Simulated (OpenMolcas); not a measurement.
**Single-point calculation of BNH4**

BNH4 (BH2(NH2)), SMILES [H]B([H])N, computed with HF/STO-3G, RHF (OpenMolcas 26.06).

A bond length was changed on purpose from its optimised value.

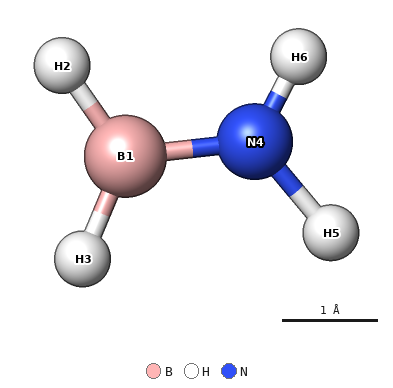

Fig. 1: The input geometry (ball-and-stick view, seen on its broad side; atoms are numbered from 1 in the order of the input).

### Key numbers

- outcome: converged
- total energy: −80.423127 hartree
- basis functions: 14
- HOMO: −10.07 eV
- LUMO: 9.29 eV
- dipole moment: 1.83 debye
- hardware: 1 thread of Intel Xeon (Sapphire Rapids), 16 GiB of memory available, shared host
- wall time: 1.6 s
- peak memory: 0.37 GiB

### Input
```
* BH4N Hartree-Fock

&GATEWAY
 BasLib
 $CurrDir
 Coord
 6
 bohr
 B      1.04955200     1.19640451     0.24836859
 H      2.91690377     1.34597633     1.42716085
 H      0.25482768     2.90031386    -0.91902862
 N     -0.24933235    -1.05968282     0.23415785
 H     -2.26634854    -1.41839063    -0.97332234
 H      0.31117931    -2.60593233     1.19003802
 Basis
 STO-3G
 Group
 NoSym

&SEWARD

&SCF
 PrOrbitals
 1 1
```

Launched with:
```bash
export MOLCAS_MEM=1860
pymolcas step1.input > step1.log
```

### Log
```
--- Start Module: gateway ---

                                              &GATEWAY

                       available to each process: 1.9 GB of memory, 1 thread

 Basis Set     1 Label: B.STO-3G
 Basis set is read from library:.
 basistype.tbl is not found

 Basis Set     2 Label: H.STO-3G
 Basis set is read from library:.
 basistype.tbl is not found

 Basis Set     3 Label: N.STO-3G
 Basis set is read from library:.
 basistype.tbl is not found

 Basis Set     4 Label: H.STO-3G
 Basis set is read from library:.
 basistype.tbl is not found

++    Symmetry information:
      ---------------------

                    Character Table for C1

                             E
                    a        1  x, y, xy, Rz, z, xz, Ry, yz, Rx, I
--

++    Basis set information:
      ----------------------

      Basis set label: B.STO-3G.........

      Electronic valence basis set:
      ------------------
      Associated Effective Charge   5.000000 au
      Associated Actual Charge      5.000000 au
      Nuclear Model: Point charge

      Shell  nPrim  nBasis  Cartesian Spherical Contaminant
         s       6       2        X
         p       3       1        X

      Basis set label: H.STO-3G.........

      Electronic valence basis set:
      ------------------
      Associated Effective Charge   1.000000 au
      Associated Actual Charge      1.000000 au
      Nuclear Model: Point charge

      Shell  nPrim  nBasis  Cartesian Spherical Contaminant
         s       3       1        X

      Basis set label: N.STO-3G.........

      Electronic valence basis set:
      ------------------
      Associated Effective Charge   7.000000 au
      Associated Actual Charge      7.000000 au
      Nuclear Model: Point charge

      Shell  nPrim  nBasis  Cartesian Spherical Contaminant
         s       6       2        X
         p       3       1        X

      Basis set label: H.STO-3G.........

      Electronic valence basis set:
      ------------------
      Associated Effective Charge   1.000000 au
      Associated Actual Charge      1.000000 au
      Nuclear Model: Point charge

      Shell  nPrim  nBasis  Cartesian Spherical Contaminant
         s       3       1        X
--

++    Molecular structure info:
      -------------------------

                    ************************************************
                    **** Cartesian Coordinates / bohr, angstrom ****
                    ************************************************

     Center  Label                x              y              z                     x              y              z
        1      B1               1.049552       1.196405       0.248369              0.555399       0.633110       0.131431
        2      H2               2.916904       1.345976       1.427161              1.543559       0.712260       0.755221
        3      H3               0.254828       2.900314      -0.919029              0.134849       1.534780      -0.486329
        4      N4              -0.249332      -1.059683       0.234158             -0.131941      -0.560760       0.123911
        5      H5              -2.266349      -1.418391      -0.973322             -1.199300      -0.750580      -0.515060
        6      H6               0.311179      -2.605932       1.190038              0.164669      -1.379000       0.629741

                    ***************************************
                    *    InterNuclear Distances / bohr    *
                    ***************************************

               1 B1            2 H2            3 H3            4 N4            5 H5            6 H6
    1 B1       0.000000
    2 H2       2.213352        0.000000
    3 H3       2.213077        3.873915        0.000000
    4 N4       2.603312        4.151566        4.155188        0.000000
    5 H5       4.396007        6.345877        5.001048        2.378032        0.000000
    6 H6       3.986189        4.739579        5.896616        1.902306        3.568478        0.000000

                    *******************************************
                    *    InterNuclear Distances / angstrom    *
                    *******************************************

               1 B1            2 H2            3 H3            4 N4            5 H5            6 H6
    1 B1       0.000000
    2 H2       1.171255        0.000000
    3 H3       1.171110        2.049988        0.000000
    4 N4       1.377613        2.196914        2.198831        0.000000
    5 H5       2.326267        3.358093        2.646441        1.258400        0.000000
    6 H6       2.109400        2.508077        3.120355        1.006657        1.888357        0.000000

                    **************************************
                    *    Valence Bond Angles / degree    *
                    **************************************
                          Atom centers                 Phi
                      2 H2       1 B1       3 H3       122.13
                      2 H2       1 B1       4 N4       118.84
                      3 H3       1 B1       4 N4       119.02
                      1 B1       4 N4       5 H5       123.83
                      1 B1       4 N4       6 H6       123.69
                      5 H5       4 N4       6 H6       112.49

           ***************************************************************
           *              Valence Dihedral Angles / degree               *
           ***************************************************************
                    Atom centers                       Phi1     Phi2     Theta
           2 H2       1 B1       4 N4       5 H5        118.84   123.83  -179.81
           2 H2       1 B1       4 N4       6 H6        118.84   123.69     0.18
           3 H3       1 B1       4 N4       5 H5        119.02   123.83     0.09
           3 H3       1 B1       4 N4       6 H6        119.02   123.69  -179.91
--

            Nuclear Potential Energy             31.62504930 au

--- Stop Module: gateway /rc=_RC_ALL_IS_WELL_ ---

--- Start Module: seward ---

                                              &SEWARD

                       available to each process: 1.9 GB of memory, 1 thread

               SEWARD will generate:
                  Multipole Moment integrals up to order  2
                  Kinetic Energy integrals
                  Nuclear Attraction integrals (point charge)
                  One-Electron Hamiltonian integrals
                  Velocity integrals
                  Orbital angular momentum around (  0.3198  -0.0497   0.2322 )
                  Velocity quadrupole around (  0.3198  -0.0497   0.2322 )
                  Two-Electron Repulsion integrals

                   Integrals are discarded if absolute value <: 1.00E-14
                   Integral cutoff threshold is set to       <: 1.00E-16

            Nuclear Potential Energy             31.62504930 au

      Basis set specifications :
      Symmetry species         a
      Basis functions           14

--- Stop Module: seward /rc=_RC_ALL_IS_WELL_ ---

--- Start Module: scf ---

                                                &SCF

                       available to each process: 1.9 GB of memory, 1 thread

++    Input section:
      --------------

      Header of the integral files:

      Cartesian coordinates in angstrom:
      -----------------------------------------------------
      No.  Label        X            Y            Z
      -----------------------------------------------------
       1   B1         0.55539900   0.63311000   0.13143100
       2   H2         1.54355900   0.71226000   0.75522100
       3   H3         0.13484900   1.53478000  -0.48632900
       4   N4        -0.13194100  -0.56076000   0.12391100
       5   H5        -1.19930000  -0.75058000  -0.51506000
       6   H6         0.16466900  -1.37900000   0.62974100
      -----------------------------------------------------
      Nuclear repulsion energy =   31.62504930
--

++    Orbital specifications:
      -----------------------

      Symmetry species               1
                                     a
      Frozen orbitals                0
      Occupied orbitals              8
      Secondary orbitals             6
      Deleted orbitals               0
      Total number of orbitals      14
      Number of basis functions     14
--

      Molecular charge                           0.000

++    Optimization specifications:
      ----------------------------

      SCF Algorithm: Conventional
      Minimized density differences are used
      Number of density matrices in core                 5
      Maximum number of NDDO SCF iterations            400
      Maximum number of HF SCF iterations              400
      Threshold for SCF energy change             1.00E-09
      Threshold for density matrix                1.00E-04
      Threshold for Fock matrix                   1.50E-04
      Threshold for linear dependence             1.00E-09
      Threshold at which DIIS is turned on        1.50E-01
      Maximum depth in the DIIS procedure                5
      Maximum depth in the BFGS Hessian update          30
      Threshold at which QNR/C2DIIS is turned on  7.50E-02
      Threshold for Norm(delta) (QNR/C2DIIS)      1.00E-03
      All orbitals punched on: SCFORB
--

      Input vectors read from INPORB
      Orbital file label: *Guess orbitals

++ Convergence information
                                   SCF        iterations: Energy and convergence statistics

Iter     Tot. SCF        One-elec.       Two-elec.     Energy      Max Dij or  Max Fij      DNorm      TNorm      AccCon     Time
         Energy          Energy          Energy        Change      Delta Norm                                                in Sec.
   1   -80.328978824  -172.023935688    60.069907566   0.00E+00    2.65E-01*   1.15E-01*    5.15E+00   2.91E+01   None         0.
   2   -80.414227977  -171.167262594    59.127985319  -8.52E-02*   7.42E-02*   4.17E-02*    8.91E-01   2.89E+01   EDIIS        0.
   3   -80.421931966  -171.681220359    59.634239095  -7.70E-03*   1.40E-02*   9.99E-03*    2.91E-01   2.90E+01   c2DIIS       0.
   4   -80.423074968  -171.512889958    59.464765693  -1.14E-03*   4.01E-03*   3.73E-03*    2.72E-02   2.89E+01   QNRc2DIIS    0.
   5   -80.423121533  -171.536826028    59.488655197  -4.66E-05*   1.76E-03*   9.13E-04*    3.67E-03   2.89E+01   QNRc2DIIS    0.
   6   -80.423127330  -171.529407686    59.481231058  -5.80E-06*   2.37E-04    1.36E-04     7.13E-04   2.89E+01   QNRc2DIIS    0.
   7   -80.423127452  -171.529166618    59.480989868  -1.21E-07*   1.62E-04    4.79E-05     1.02E-04   2.89E+01   QNRc2DIIS    0.
   8   -80.423127479  -171.529198452    59.481021675  -2.71E-08*   4.14E-06    2.49E-06     5.07E-05   2.89E+01   QNRc2DIIS    0.
   9   -80.423127479  -171.529200497    59.481023720  -3.49E-11    2.48E-07    1.34E-07     8.32E-06   2.89E+01   QNRc2DIIS    0.

       Convergence after   9 Iterations
--

 *****************************************************************************************************************************
 *                                             SCF/KS-DFT Program, Final results                                             *
 *                                                       Final Results                                                       *
 *****************************************************************************************************************************

::    Total SCF energy                                -80.4231274788
      One-electron energy                            -171.5292004971
      Two-electron energy                              59.4810237203
      Nuclear repulsion energy                         31.6250492980
      Kinetic energy (interpolated)                    79.9478979045
      Virial theorem                                    1.0059442410
      Total spin, S(S+1)                                0.0000000000
      Total spin, S                                     0.0000000000
      Max non-diagonal density matrix element           0.0000003070
      Max non-diagonal Fock matrix element              0.0000000299

      All orbitals with orbital energies smaller than  E(LUMO)+0.5 are printed

++    Molecular orbitals:
      -------------------

      Title: SCF orbitals

      Molecular orbitals for symmetry species 1: a

          Orbital            1         2         3         4         5         6         7         8         9        10
          Energy          -15.3391   -7.3736   -1.0705   -0.6545   -0.5742   -0.4911   -0.4103   -0.3702    0.3414    0.4216
          Occ. No.          2.0000    2.0000    2.0000    2.0000    2.0000    2.0000    2.0000    2.0000    0.0000    0.0000

          Orbital           11        12
          Energy            0.6368    0.7531
          Occ. No.          0.0000    0.0000

--

++    Molecular charges:
      ------------------

      Mulliken charges per centre and basis function type
      ---------------------------------------------------

                B1      H2      H3      N4      H5      H6
      1s       2.8737  1.0835  1.0848  3.5047  0.8536  0.8104
      2px      0.6700  0.0000  0.0000  1.2473  0.0000  0.0000
      2pz      0.5256  0.0000  0.0000  1.4483  0.0000  0.0000
      2py      0.6719  0.0000  0.0000  1.2261  0.0000  0.0000
      Total    4.7412  1.0835  1.0848  7.4264  0.8536  0.8104

      N-E      0.2588 -0.0835 -0.0848 -0.4264  0.1464  0.1896

      Total electronic charge=   16.000000

      Total            charge=   -0.000000
--

++    Molecular properties:
      ---------------------

      Charge (e):
                      =   -0.0000
      Dipole Moment (debye):
      Origin of the operator (angstrom)=    0.1693   -0.0263    0.1229
                   X= -9.4564E-01               Y= -1.5708E+00               Z= -3.5409E-02           Total=  1.8338E+00
      Quadrupole Moment (debye*angstrom):
      Origin of the operator (angstrom)=    0.1693   -0.0263    0.1229
                  XX= -1.2040E+01              XY=  1.1325E-01              XZ=  4.4133E-01              YY= -1.2414E+01
                  YZ= -5.5597E-02              ZZ= -1.2443E+01
      In traceless form (debye*angstrom)
                  XX=  3.8825E-01              XY=  1.6988E-01              XZ=  6.6200E-01              YY= -1.7186E-01
                  YZ= -8.3395E-02              ZZ= -2.1639E-01
--

--- Stop Module: scf /rc=_RC_ALL_IS_WELL_ ---

.##################.
.# Happy landing! #.
.##################.

    Timing: Wall=1.38 User=1.03 System=0.30
```

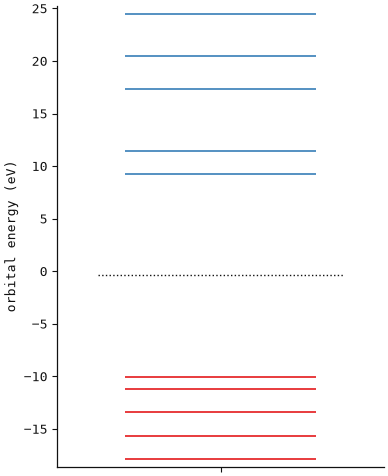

Fig. 2: Orbital energies near the frontier; the dotted line parts filled from empty levels, and levels within 0.02 eV of each other stand side by side. Highest filled −10.07 eV, lowest empty 9.29 eV, 19.36 eV apart.

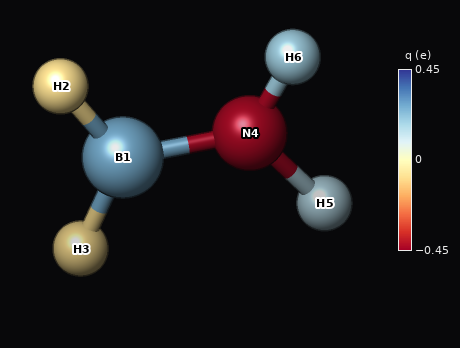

Fig. 3: Mulliken charges, as the colour of each atom (ball-and-stick view, seen at a tilt; atoms are numbered from 1 in the order of the input). By element: B +0.26, H −0.08 to +0.19 and N −0.43 e.
